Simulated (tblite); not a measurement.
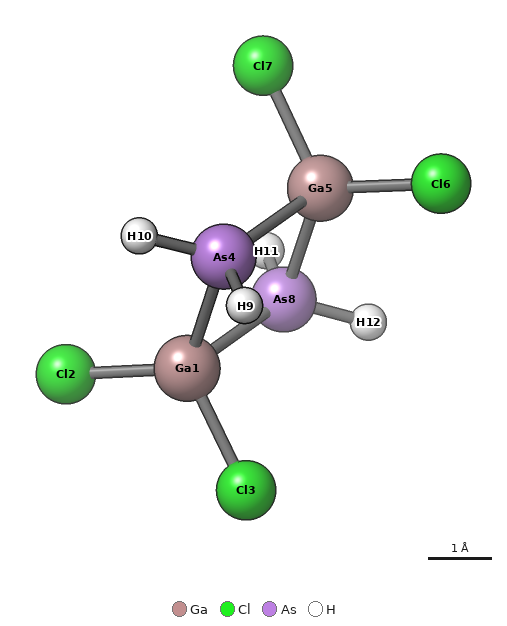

**Figure 1.** The structure as given in the input (ball-and-stick view, seen at a tilt; atoms are numbered from 1 in the order of the input). Sticks mark near contacts. Bond lengths as drawn: As–Ga 2.36 to 2.75 Å, As–H 1.48 Å and Cl–Ga 2.17 Å.

Geometry relaxation, with input and output: Ga₂As₂H₄Cl₄

System: Ga₂As₂H₄Cl₄.
Method: GFN2-xTB, R-SCC, ALPB solvent woctanol (tblite 0.8.0).

The geometry comes from this level: GFN1-xTB.

**Log**
```
Step     Time          Energy          fmax
BFGS:    0 20:11:53     -753.295025        1.764072
BFGS:    1 20:11:53     -753.422583        1.280014
BFGS:    2 20:11:53     -753.584526        0.598233
BFGS:    3 20:11:53     -753.606547        0.624349
BFGS:    4 20:11:53     -753.734261        0.786253
BFGS:    5 20:11:53     -753.814277        0.622260
BFGS:    6 20:11:53     -753.850926        0.336725
BFGS:    7 20:11:53     -753.874782        0.319743
BFGS:    8 20:11:53     -753.898744        0.363721
BFGS:    9 20:11:53     -753.924851        0.351401
BFGS:   10 20:11:53     -753.959989        0.358333
BFGS:   11 20:11:53     -753.977528        0.256182
BFGS:   12 20:11:53     -753.983817        0.177553
converged: True after 12 steps
E: -72748.379587 kJ/mol
Dipole: 0.0168 D
Charges: [-0.0307 -0.1281 -0.1295  0.217  -0.0313 -0.1282 -0.1293  0.217   0.0356
  0.036   0.0356  0.0359]
Final positions (angstrom):
Ga    -0.573132    -0.438393     2.029165
Cl    -2.186291    -1.784250     1.916131
Cl     1.141522    -1.276659     2.917749
As    -0.572373     1.730447     0.933842
Ga     0.567221     0.437035    -2.030633
Cl     2.176460     1.785383    -1.888103
Cl    -1.133821     1.273880    -2.943377
As     0.545924    -1.734888    -0.943909
H      0.081616     2.351869     2.143071
H     -1.932564     2.036911     1.508920
H     -0.048138    -2.361526    -2.181402
H      1.933558    -2.019807    -1.461454
largest displacement 0.4693 angstrom
```

**Trajectory as extended XYZ (Å, eV, eV/Å), 13 frames, from step=0 to step=12**
```
12
Properties=species:S:1:pos:R:3:forces:R:3 step=0 energy=-753.29503
Ga   -0.4244   -0.6432    1.6379   -0.2896  -0.9836   1.4355
Cl   -2.2213   -1.8303    1.8884    0.5116   0.3567  -0.1371
Cl    1.1968   -1.3092    2.9150   -0.4267   0.2119  -0.4130
As   -0.4960    1.5597    0.7822   -0.0864   0.9233  -0.2153
Ga    0.4133    0.6418   -1.6373    0.3135   0.9784  -1.4308
Cl    2.2109    1.8338   -1.8588   -0.5060  -0.3533   0.1264
Cl   -1.1872    1.3035   -2.9399    0.4120  -0.2058   0.4135
As    0.4779   -1.5637   -0.7891    0.0543  -0.9354   0.2059
H     0.1699    2.2644    1.8987    0.1681   0.1537   0.3827
H    -1.8384    1.9530    1.2633   -0.3818   0.0663   0.2035
H    -0.1411   -2.2710   -1.9316   -0.1548  -0.1555  -0.3878
H     1.8394   -1.9387   -1.2289    0.3857  -0.0566  -0.1835
12
Properties=species:S:1:pos:R:3:forces:R:3 step=1 energy=-753.42258
Ga   -0.4285   -0.6573    1.6584   -0.2595  -0.5486   1.1270
Cl   -2.2140   -1.8252    1.8864    0.3440   0.2405  -0.0925
Cl    1.1907   -1.3062    2.9091   -0.2874   0.1447  -0.2786
As   -0.4972    1.5729    0.7791   -0.0806   0.6442  -0.0843
Ga    0.4178    0.6558   -1.6578    0.2802   0.5438  -1.1237
Cl    2.2037    1.8287   -1.8570   -0.3394  -0.2381   0.0849
Cl   -1.1813    1.3005   -2.9339    0.2751  -0.1390   0.2771
As    0.4787   -1.5771   -0.7861    0.0583  -0.6533   0.0785
H     0.1723    2.2666    1.9042    0.1321   0.1446   0.3512
H    -1.8438    1.9540    1.2662   -0.3379   0.0709   0.2006
H    -0.1433   -2.2732   -1.9371   -0.1222  -0.1486  -0.3597
H     1.8449   -1.9395   -1.2315    0.3372  -0.0610  -0.1804
12
Properties=species:S:1:pos:R:3:forces:R:3 step=2 energy=-753.58453
Ga   -0.4423   -0.6872    1.7187   -0.1653   0.4558   0.3414
Cl   -2.1954   -1.8123    1.8815   -0.1645  -0.0990   0.0148
Cl    1.1752   -1.2984    2.8941    0.1449  -0.0465   0.1091
As   -0.5015    1.6076    0.7744   -0.0851   0.1144   0.2164
Ga    0.4327    0.6854   -1.7178    0.1753  -0.4561  -0.3451
Cl    2.1854    1.8159   -1.8524    0.1652   0.0986  -0.0133
Cl   -1.1665    1.2930   -2.9190   -0.1479   0.0491  -0.1129
As    0.4817   -1.6122   -0.7817    0.0843  -0.1172  -0.2148
H     0.1794    2.2743    1.9229    0.0177   0.1062   0.2441
H    -1.8618    1.9577    1.2768   -0.1862   0.0758   0.1845
H    -0.1498   -2.2811   -1.9562   -0.0160  -0.1137  -0.2574
H     1.8629   -1.9427   -1.2410    0.1775  -0.0674  -0.1669
12
Properties=species:S:1:pos:R:3:forces:R:3 step=3 energy=-753.60655
Ga   -0.4469   -0.6850    1.7332   -0.1515   0.5502   0.2446
Cl   -2.1951   -1.8118    1.8809   -0.2079  -0.1297   0.0261
Cl    1.1751   -1.2979    2.8934    0.1828  -0.0654   0.1456
As   -0.5034    1.6148    0.7769   -0.0839   0.0629   0.2387
Ga    0.4376    0.6832   -1.7324    0.1584  -0.5500  -0.2495
Cl    2.1852    1.8155   -1.8519    0.2082   0.1290  -0.0236
Cl   -1.1665    1.2926   -2.9184   -0.1834   0.0674  -0.1487
As    0.4835   -1.6196   -0.7843    0.0838  -0.0647  -0.2373
H     0.1807    2.2771    1.9294   -0.0110   0.0933   0.2229
H    -1.8674    1.9594    1.2812   -0.1480   0.0729   0.1845
H    -0.1511   -2.2840   -1.9630    0.0121  -0.1002  -0.2348
H     1.8683   -1.9443   -1.2450    0.1404  -0.0658  -0.1684
12
Properties=species:S:1:pos:R:3:forces:R:3 step=4 energy=-753.73426
Ga   -0.4810   -0.6458    1.8289   -0.0911   0.7723  -0.1162
Cl   -2.2034   -1.8154    1.8789   -0.2277  -0.1610   0.0631
Cl    1.1831   -1.2983    2.8969    0.1996  -0.0990   0.1978
As   -0.5190    1.6604    0.8029   -0.0772  -0.1437   0.3126
Ga    0.4739    0.6438   -1.8285    0.0791  -0.7668   0.1097
Cl    2.1937    1.8191   -1.8501    0.2266   0.1577  -0.0603
Cl   -1.1754    1.2936   -2.9224   -0.1872   0.0964  -0.1962
As    0.4978   -1.6660   -0.8103    0.0758   0.1473  -0.3147
H     0.1874    2.2975    1.9781   -0.1881   0.0188   0.1000
H    -1.9062    1.9729    1.3161    0.0847   0.0578   0.1890
H    -0.1570   -2.3055   -2.0138    0.1875  -0.0201  -0.1004
H     1.9060   -1.9562   -1.2766   -0.0820  -0.0597  -0.1844
12
Properties=species:S:1:pos:R:3:forces:R:3 step=5 energy=-753.81428
Ga   -0.5127   -0.5919    1.9083   -0.0457   0.5856  -0.2054
Cl   -2.2170   -1.8229    1.8789   -0.0359  -0.0291   0.0826
Cl    1.1958   -1.3013    2.9052    0.0099  -0.0325   0.0987
As   -0.5343    1.6959    0.8335   -0.0711  -0.2229   0.3251
Ga    0.5072    0.5899   -1.9084    0.0282  -0.5799   0.1979
Cl    2.2075    1.8265   -1.8501    0.0338   0.0240  -0.0827
Cl   -1.1885    1.2971   -2.9312    0.0035   0.0298  -0.0912
As    0.5121   -1.7021   -0.8410    0.0669   0.2308  -0.3296
H     0.1889    2.3158    2.0227   -0.3067  -0.0182   0.0212
H    -1.9380    1.9860    1.3506    0.2359   0.0592   0.1935
H    -0.1580   -2.3249   -2.0602    0.3064   0.0210  -0.0125
H     1.9370   -1.9680   -1.3083   -0.2253  -0.0677  -0.1977
12
Properties=species:S:1:pos:R:3:forces:R:3 step=6 energy=-753.85093
Ga   -0.5306   -0.5503    1.9465   -0.0091   0.2770  -0.1542
Cl   -2.2258   -1.8280    1.8807    0.1394   0.1112   0.0924
Cl    1.2033   -1.3038    2.9122   -0.1791   0.0532  -0.0009
As   -0.5440    1.7100    0.8569   -0.0510  -0.1927   0.2418
Ga    0.5256    0.5483   -1.9471   -0.0074  -0.2722   0.1510
Cl    2.2164    1.8315   -1.8518   -0.1413  -0.1173  -0.0949
Cl   -1.1960    1.2997   -2.9382    0.1893  -0.0553   0.0075
As    0.5213   -1.7163   -0.8646    0.0438   0.2025  -0.2479
H     0.1840    2.3255    2.0472   -0.3320  -0.0191   0.0185
H    -1.9510    1.9944    1.3730    0.2589   0.0645   0.2055
H    -0.1528   -2.3351   -2.0856    0.3334   0.0235  -0.0068
H     1.9496   -1.9758   -1.3291   -0.2449  -0.0753  -0.2121
12
Properties=species:S:1:pos:R:3:forces:R:3 step=7 energy=-753.87478
Ga   -0.5370   -0.5252    1.9543    0.0055   0.0179  -0.0481
Cl   -2.2278   -1.8287    1.8838    0.2307   0.1931   0.0894
Cl    1.2038   -1.3042    2.9161   -0.2794   0.1085  -0.0634
As   -0.5488    1.7089    0.8720   -0.0179  -0.1017   0.0948
Ga    0.5319    0.5234   -1.9552   -0.0157  -0.0165   0.0487
Cl    2.2184    1.8319   -1.8549   -0.2325  -0.1990  -0.0927
Cl   -1.1962    1.3001   -2.9421    0.2833  -0.1079   0.0678
As    0.5257   -1.7151   -0.8799    0.0090   0.1108  -0.1024
H     0.1746    2.3285    2.0563   -0.2942  -0.0043   0.0651
H    -1.9495    1.9989    1.3857    0.1978   0.0645   0.2216
H    -0.1432   -2.3382   -2.0948    0.2978   0.0087  -0.0549
H     1.9483   -1.9804   -1.3413   -0.1845  -0.0742  -0.2260
12
Properties=species:S:1:pos:R:3:forces:R:3 step=8 energy=-753.89874
Ga   -0.5411   -0.5032    1.9553    0.0151  -0.2123   0.0680
Cl   -2.2243   -1.8249    1.8888    0.2612   0.2316   0.0795
Cl    1.1976   -1.3022    2.9184   -0.3180   0.1411  -0.0966
As   -0.5527    1.7032    0.8867    0.0227   0.0278  -0.0885
Ga    0.5354    0.5015   -1.9564   -0.0160   0.2105  -0.0640
Cl    2.2148    1.8278   -1.8600   -0.2631  -0.2371  -0.0830
Cl   -1.1897    1.2981   -2.9441    0.3142  -0.1370   0.0973
As    0.5292   -1.7090   -0.8948   -0.0308  -0.0216   0.0811
H     0.1587    2.3302    2.0637   -0.2167   0.0181   0.1332
H    -1.9417    2.0038    1.4007    0.0892   0.0600   0.2331
H    -0.1272   -2.3398   -2.1020    0.2225  -0.0147  -0.1280
H     1.9409   -1.9857   -1.3563   -0.0803  -0.0666  -0.2322
12
Properties=species:S:1:pos:R:3:forces:R:3 step=9 energy=-753.92485
Ga   -0.5467   -0.4833    1.9626    0.0282  -0.3297   0.1182
Cl   -2.2154   -1.8163    1.8954    0.2139   0.2112   0.0707
Cl    1.1850   -1.2973    2.9186   -0.2795   0.1391  -0.0820
As   -0.5570    1.7006    0.9011    0.0501   0.1416  -0.2186
Ga    0.5406    0.4818   -1.9638   -0.0209   0.3267  -0.1122
Cl    2.2058    1.8188   -1.8668   -0.2158  -0.2162  -0.0732
Cl   -1.1768    1.2933   -2.9441    0.2690  -0.1318   0.0783
As    0.5329   -1.7058   -0.9097   -0.0541  -0.1398   0.2132
H     0.1380    2.3331    2.0763   -0.1290   0.0364   0.1824
H    -1.9334    2.0107    1.4228   -0.0166   0.0505   0.2242
H    -0.1062   -2.3426   -2.1143    0.1363  -0.0344  -0.1834
H     1.9332   -1.9930   -1.3780    0.0184  -0.0537  -0.2176
12
Properties=species:S:1:pos:R:3:forces:R:3 step=10 energy=-753.95999
Ga   -0.5586   -0.4573    1.9876    0.0530  -0.2994   0.0617
Cl   -2.1981   -1.7994    1.9061    0.0546   0.1098   0.0631
Cl    1.1611   -1.2871    2.9171   -0.1314   0.0910   0.0004
As   -0.5643    1.7059    0.9206    0.0527   0.2375  -0.2588
Ga    0.5521    0.4559   -1.9890   -0.0395   0.2961  -0.0559
Cl    2.1883    1.8012   -1.8779   -0.0560  -0.1135  -0.0625
Cl   -1.1528    1.2835   -2.9424    0.1151  -0.0800  -0.0106
As    0.5390   -1.7105   -0.9301   -0.0484  -0.2424   0.2595
H     0.1054    2.3403    2.1042   -0.0198   0.0457   0.1953
H    -1.9257    2.0234    1.4639   -0.1166   0.0298   0.1745
H    -0.0729   -2.3498   -2.1420    0.0275  -0.0452  -0.2041
H     1.9264   -2.0062   -1.4183    0.1088  -0.0293  -0.1625
12
Properties=species:S:1:pos:R:3:forces:R:3 step=11 energy=-753.97753
Ga   -0.5686   -0.4435    2.0149    0.0662  -0.1193  -0.0800
Cl   -2.1876   -1.7878    1.9130   -0.0821   0.0133   0.0620
Cl    1.1456   -1.2796    2.9163    0.0069   0.0349   0.0833
As   -0.5697    1.7191    0.9306    0.0138   0.2135  -0.1251
Ga    0.5623    0.4422   -2.0164   -0.0582   0.1172   0.0828
Cl    2.1777    1.7891   -1.8850    0.0820  -0.0156  -0.0592
Cl   -1.1376    1.2764   -2.9417   -0.0201  -0.0247  -0.0951
As    0.5434   -1.7234   -0.9406   -0.0064  -0.2201   0.1309
H     0.0868    2.3476    2.1293    0.0099   0.0314   0.1395
H    -1.9275    2.0328    1.4948   -0.1025   0.0122   0.1122
H    -0.0537   -2.3572   -2.1673   -0.0036  -0.0304  -0.1490
H     1.9286   -2.0158   -1.4481    0.0942  -0.0123  -0.1023
12
Properties=species:S:1:pos:R:3:forces:R:3 step=12 energy=-753.98382
Ga   -0.5731   -0.4384    2.0292    0.0654  -0.0218  -0.1636
Cl   -2.1863   -1.7842    1.9161   -0.1143  -0.0098   0.0637
Cl    1.1415   -1.2767    2.9177    0.0484   0.0163   0.1102
As   -0.5724    1.7305    0.9338   -0.0201   0.1652  -0.0046
Ga    0.5672    0.4370   -2.0306   -0.0661   0.0209   0.1633
Cl    2.1765    1.7854   -1.8881    0.1154   0.0085  -0.0604
Cl   -1.1338    1.2739   -2.9434   -0.0553  -0.0091  -0.1191
As    0.5459   -1.7349   -0.9439    0.0253  -0.1707   0.0111
H     0.0816    2.3519    2.1431   -0.0028   0.0168   0.0878
H    -1.9326    2.0369    1.5089   -0.0546   0.0050   0.0759
H    -0.0481   -2.3615   -2.1814    0.0084  -0.0142  -0.0939
H     1.9336   -2.0198   -1.4614    0.0504  -0.0070  -0.0704
```

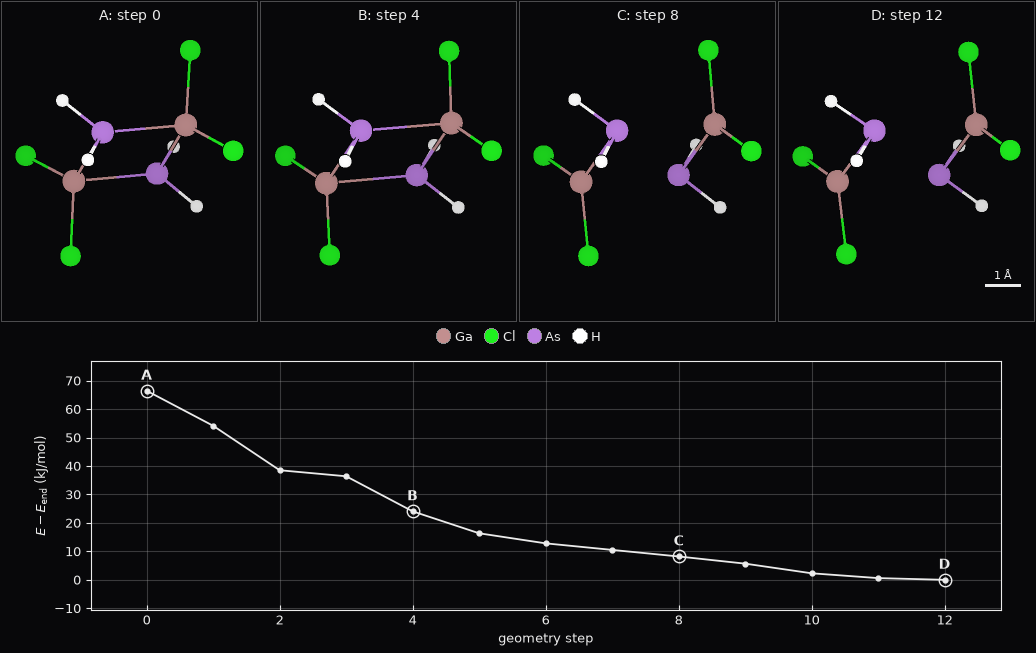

**Figure 2.** Frames of the relaxation (ball-and-stick view, seen at a tilt) above the curves, on which the letters mark them (steps are counted from 0).

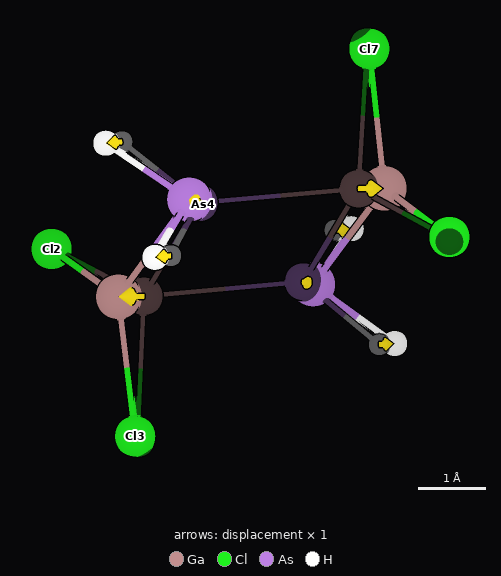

**Figure 3.** Start (faint) and end (solid) with the displacements as yellow arrows, at true length (ball-and-stick view, seen at a tilt). The two geometries are laid on each other by the best rigid fit. Over 12 geometry steps the energy falls by 66.5 kJ/mol. The largest force component goes from 1.4 to 0.17 eV/Å. The largest moves after the best rigid fit, 0.47 Å, are those of Ga1 and Ga5. By element the largest moves are Ga 0.47 Å, H 0.28 Å, As 0.24 Å, Cl 0.07 Å. Among the contacts that change: As4–Ga5 2.743 → 3.429 Å, Ga1–As8 2.748 → 3.431 Å, Ga1–As4 2.364 → 2.430 Å, Ga1–Cl2 2.168 → 2.104 Å. Among the angles that change: Ga1–As4–H9 99.0° → 90.4°, Ga1–As4–H10 99.1° → 90.5°. (Atoms are counted from 1 in the order of the input.)

This output came from the following input.

**The input (run.py)**
```python
import json
import numpy as np
from ase.io import read
from tblite.ase import TBLite
from ase.units import kJ, mol as mol_
from ase.units import Debye
from ase.optimize import BFGS

molecule = read("geom.xyz")
start = molecule.get_positions()

molecule.calc = TBLite(
    method="GFN2-xTB",
    solvation=("alpb", "woctanol", "bar1mol"),
    verbosity=0,
)
opt = BFGS(molecule, trajectory="opt.traj", logfile="-")
done = opt.run(fmax=0.2, steps=400)
print("converged:", done, "after", opt.nsteps, "steps")
print(f"E: {molecule.get_potential_energy() / (kJ / mol_):.6f} kJ/mol")
print(f"Dipole: {np.linalg.norm(molecule.get_dipole_moment()) / Debye:.4f} D")
print("Charges:", np.round(molecule.get_charges(), 4))
print("Final positions (angstrom):")
for a in molecule:
    print(f"{a.symbol:<2} {a.x:12.6f} {a.y:12.6f} {a.z:12.6f}")
print(f"largest displacement {np.linalg.norm(molecule.positions - start, axis=1).max():.4f} angstrom")
json.dump(dict(energy=molecule.get_potential_energy(), forces=molecule.get_forces().tolist(), dipole=molecule.get_dipole_moment().tolist(), charges=molecule.get_charges().tolist(),
               symbols=molecule.get_chemical_symbols(), start=start.tolist(), final=molecule.positions.tolist(), success=bool(done)), open("results.json", "w"))
```

**File geom.xyz**
```
12

Ga    -0.424360    -0.643230     1.637920
Cl    -2.221290    -1.830330     1.888390
Cl     1.196780    -1.309210     2.914980
As    -0.495960     1.559720     0.782190
Ga     0.413330     0.641790    -1.637340
Cl     2.210950     1.833780    -1.858800
Cl    -1.187230     1.303470    -2.939860
As     0.477880    -1.563750    -0.789050
H      0.169930     2.264410     1.898750
H     -1.838400     1.953020     1.263270
H     -0.141080    -2.270950    -1.931590
H      1.839430    -1.938720    -1.228860
```

Launch command:
```bash
python run.py
```

**Results in brief**

```csv
quantity,value
outcome,converged
total energy,−27.708394 hartree
largest force,0.178 eV/Å
dipole moment,0.02 D
hardware,"1 thread of Intel Xeon @ 2.70GHz, 189 GiB of memory available, shared host"
wall time,0.99 s
peak memory,0.11 GiB
```

**Notes**

Settings chosen away from the usual ones: fmax. These settings are looser than, or depart from, a standard set-up, so the numbers are not reference values for this system. The record of the run, not the program, notes: bonds changed in the optimisation.
